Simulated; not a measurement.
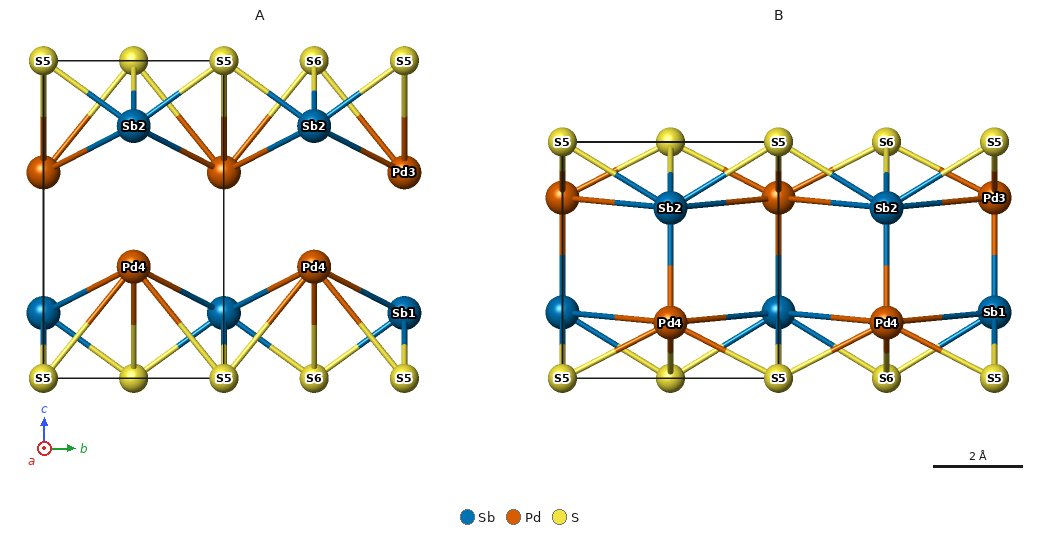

Two geometries of a crystal of SbPdS (built on the matlockite type) (coarse preliminary run), drawn at one scale. One is the start of a relaxation, the other its converged end. A ball-and-stick model of the cell of the calculation, repeated 1 × 2 × 1 with one cell outlined, seen along the a axis.

The calculation used an electronic-structure code, DFT PBE, scalar-relativistic, plane waves, PAW. Set-up: plane-wave cutoff 420 eV; k-point mesh 4 × 4 × 4; occupations gaussian; smearing width 0.1 eV; no spin polarisation; cell and atoms relaxed; force threshold 0.04 eV/Å; at most 70 steps.

### Which geometry has the lower energy?

Structure B is the relaxed one. Case: matlockite type (P4/nmm, No. 129). After 12 accepted moves (15 points after the start) the energy has fallen by 501 meV per atom. Largest force component: 3.2 eV/Å at the start, 0.017 eV/Å at the end. The pressure goes from 10.83 to −0.19 GPa. The line search rejected the trial step at point 10 of the run. At 2 points the geometry stayed and the basis and grid were re-selected for the new cell (energy shift of 17.1 meV per atom at most each time). The largest moves relative to the cell, 0.62 Å, are those of Pd3 and Pd4. Pd4 goes along −c. By element the largest moves are Pd 0.62 Å, Sb 0.39 Å. S stays in place. The volume changes by +6.6 %, with a = b 4.068 → 4.870 Å (+19.7 %), c 7.160 → 5.328 Å (−25.6 %). Some distances before and after: Sb1–Pd3 3.988 → 2.743 Å, Sb1–Pd3 (another image) 3.172 → 2.585 Å, S5–S6 2.877 → 3.444 Å, Pd3–S5 3.236 → 2.740 Å. Bond angles that change, for instance: Sb1–Pd4–Sb1 140.1° → 172.3°, Sb1–S5–Sb1 108.2° → 117.2°, Sb1–Pd4–Sb1 83.3° → 89.7°. The space group stays P4/nmm (No. 129).

Limits of the set-up: the k-point mesh is coarse for a cell with partly filled bands.

The PBE cell relaxation behind this (6 atoms in its input) needed 2.1 min of wall time on one thread of Arm Neoverse V1, with a peak memory of 0.42 GiB. The command was `dft run input.yaml --threads 1 --pin off --max-ram 2560MiB --backend cpu --events-out ev --progress --plain --runs-dir out`. The host was shared with other jobs. The program was a development build.
